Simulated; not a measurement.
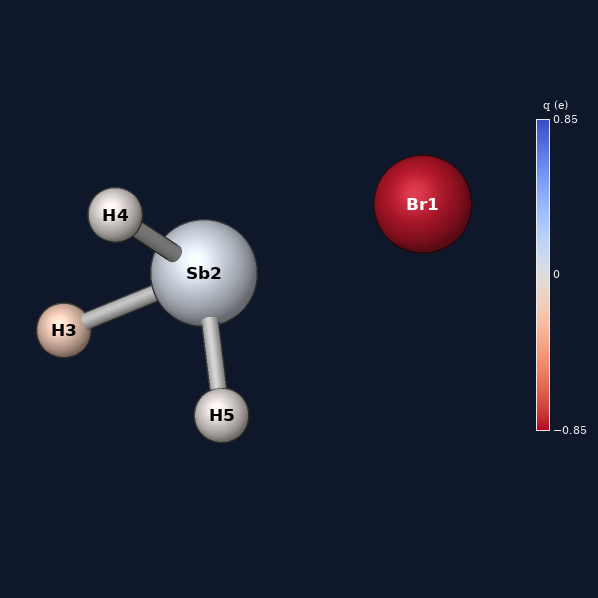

Atoms are coloured by their Mulliken charges. State: charge −1, singlet. The geometry was computed by an optimisation with PBE0-D4/def2-TZVPD. Level of theory: RKS PBE0-D4/def2-TZVP, core potentials on Sb.

List the Mulliken charges.

```json
{"atom": "Br1", "value (e)": "−0.82"}
{"atom": "Sb2", "value (e)": "0.06"}
{"atom": "H3", "value (e)": "−0.17"}
{"atom": "H4", "value (e)": "−0.03"}
{"atom": "H5", "value (e)": "−0.03"}
```

Mulliken values depend strongly on the basis set and can even reverse the polarity of a bond.

Time and hardware: the PBE0-D4/def2-TZVP vibrational analysis behind this (5 atoms in its input) took 12 s (wall time) on 4 threads of AMD EPYC 9R45. The host was shared, so the time is rough. The program was a development build.
